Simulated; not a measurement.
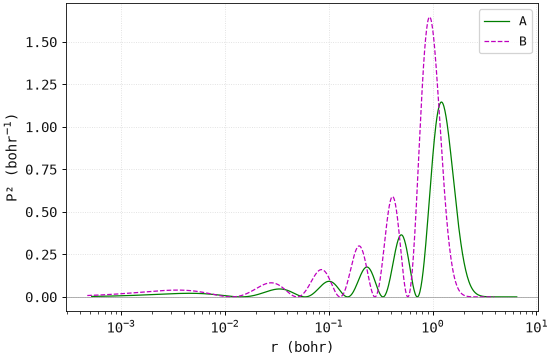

Two nuclei with the same 91 electrons, [Rn] 5f5 (high spin), were computed: Cm⁵⁺; Sg¹⁵⁺. Level of theory: scalar-relativistic Kohn-Sham, PBE, spin-polarised, spherical densities, finite nucleus. Computed with the in-house radial solver.

The plot shows P² of the 6s down orbital in both runs (large components where relativistic).

Q: Assign A and B.

Answer: A is Cm⁵⁺ (⟨r⟩ = 1.31 bohr, eigenvalue −108.8 eV); B is Sg¹⁵⁺ (⟨r⟩ = 0.962 bohr, eigenvalue −360.9 eV). The larger nuclear charge pulls the orbital in.

Time and hardware: two timed runs behind this took 0.33 s of wall time each, on one thread (processor not recorded).
